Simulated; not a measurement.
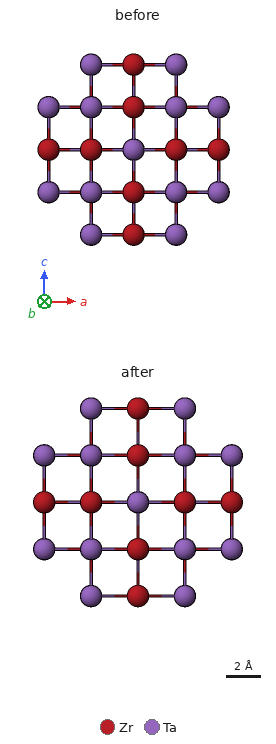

The structure of solid ZrTa (built on the rock salt_225 type) (coarse preliminary run) before (top) and after (bottom) a relaxation, at one scale.

The picture is a ball-and-stick view of the conventional cell (4 times the calculation's cell), seen along the b axis. Lengths and directions refer to the drawn axes.

Case: rock salt type (Fm-3m, No. 225).

Level of theory: DFT PBE, scalar-relativistic, plane waves, PAW.

Input file:
```yaml
crystal:
  lattice:
    - [0.0, 2.556951915, 2.556951915]
    - [2.556951915, 0.0, 2.556951915]
    - [2.556951915, 2.556951915, 0.0]
  atoms:
    - { symbol: Zr, position: [0.0, 0.0, 0.0] }
    - { symbol: Ta, position: [0.5, 0.5, 0.5] }
basis:
  ecutwfc: 420
kpoints:
  mp_grid: { grid: [6, 6, 6] }
hamiltonian:
  xc: pbe
scf:
  occupations: { method: gaussian, width: 0.1 }
  lower_state_search: "off"
output:
  forces: true
  stress: true
  eigenvalues: true
relax:
  adjacent_minimum: "off"
  f_tol: 0.04
  max_steps: 70
  cell: { stress_tol: 0.4 }
```

Command:
```bash
dft run input.yaml --threads 1 --pin off --max-ram 2560MiB --backend cpu --events-out ev --progress --plain --runs-dir out
```

**What changed between the two?**

The atoms keep their places relative to the cell (all moves are under 0.005 Å). Cell: a = b = c 5.114 → 5.642 Å (+10.3 %). Volume +34.3 %. Near-neighbour distances that change, for instance: Zr1–Ta2 2.557 → 2.821 Å. The space group stays Fm-3m (No. 225). After 4 accepted moves (5 points after the start) the energy has fallen by 729 meV per atom. All forces vanish by symmetry, so only the cell relaxes. Pressure: 53.30 GPa at the start and 0.07 GPa at the end. At 1 point the geometry stayed and the basis and grid were re-selected for the new cell (energy shift of 2.9 meV per atom at most each time). Cost: 9.5 s on 1 thread of AMD EPYC 7R43 64-Core Processor (Zen 3), on a shared host, peak memory 0.35 GiB.
